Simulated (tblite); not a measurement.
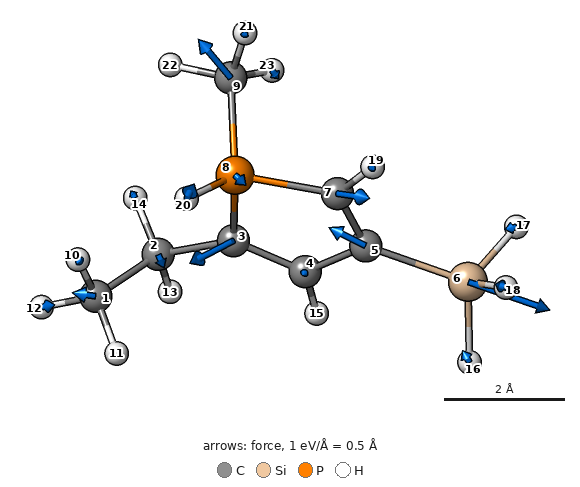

Starting geometry of C$_{7}$H$_{14}$PSi (charge +1) with the computed forces as blue arrows. The picture is a ball-and-stick view, seen from a free direction.

All numbers below come from GFN2-xTB geometry optimisation, gas phase (tblite). 

What follows when this structure is relaxed?

It isn't relaxed: the largest force vector, on Si6, is 2.95 eV/Å. The final displacements have little in common with the starting forces (cosine between the two patterns 0.10). Over 127 geometry steps the energy falls by 0.520 eV. H10 moves most after the best rigid fit: 0.77 Å. Largest moves by element: H 0.77 Å, C 0.43 Å, Si 0.22 Å, P 0.17 Å. Among the contacts that change: C5–Si6 1.823 → 1.912 Å, C3–P8 1.769 → 1.808 Å, P8–H20 1.412 → 1.378 Å, Si6–H16 1.487 → 1.460 Å. Bond angles that change, for instance: C9–P8–H20 122.4° → 108.7°, C7–P8–C9 104.5° → 115.5°, C3–P8–C9 105.1° → 115.3°. Among other motions, torsion angles change about C5–Si6 by about 30°, C2–C3 by about 25°.
